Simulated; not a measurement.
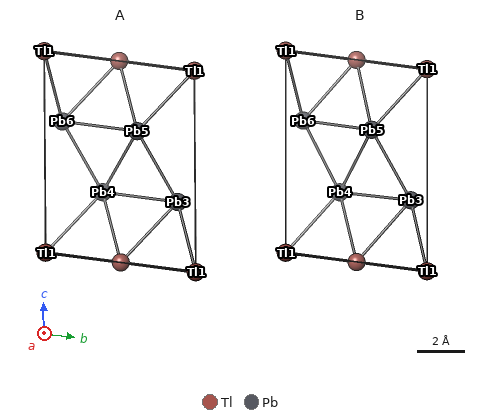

Two geometries of crystalline TlPb$_{2}$ (a generated structure, set up in P1) (coarse preliminary run), drawn at one scale. One is the start of a relaxation, the other its converged end. The picture is a ball-and-stick view of the cell of the calculation, seen along the a axis.

Theory: DFT PBE, scalar-relativistic, plane waves, PAW. Set-up: plane-wave cutoff 420 eV; k-point mesh 6 × 4 × 6; occupations gaussian; smearing width 0.2 eV; no spin polarisation; cell and atoms relaxed; force threshold 0.025 eV/Å; at most 60 steps.

### Which geometry has the lower energy?

Structure A is the relaxed one. The atom that moves furthest relative to the cell is a Pb atom (0.084 Å in a general direction near −a). Largest moves by element: Pb 0.084 Å, Tl 0.028 Å. The drawn cell changes as follows: a 3.576 → 3.410 Å (−4.6 %), b 6.152 → 6.537 Å (+6.3 %), c 8.897 → 8.857 Å (−0.4 %), α 97.2° → 97.6°, β 101.3° → 100.9°, γ 90.5° → 90.7°; the volume changes by +0.9 %. Near-neighbour distances that change, for instance: Pb–Pb 3.442 → 3.668 Å, Pb–Pb 3.472 → 3.664 Å, Pb–Pb 3.517 → 3.709 Å, Pb–Pb 3.576 → 3.410 Å. The space group stays P1 (No. 1). The energy falls by 8.7 meV per atom in 4 accepted moves (6 points after the start). The largest force component goes from 0.14 to 0.015 eV/Å. The pressure goes from 0.36 to 0.04 GPa. The line search rejected the trial step at point 4 of the run. At 1 point the geometry stayed and the basis and grid were re-selected for the new cell (energy shift of 0.1 meV per atom at most each time).

The PBE cell relaxation behind this (6 atoms in its input) took 9.1 min of wall time on one thread of Arm Neoverse V2, with a peak memory of 0.73 GiB. Command: `dft run input.yaml --threads 1 --pin off --max-ram 3072MiB --backend cpu --events-out ev --progress --plain --runs-dir out`. The host was shared, so the time is rough. The program was a development build.
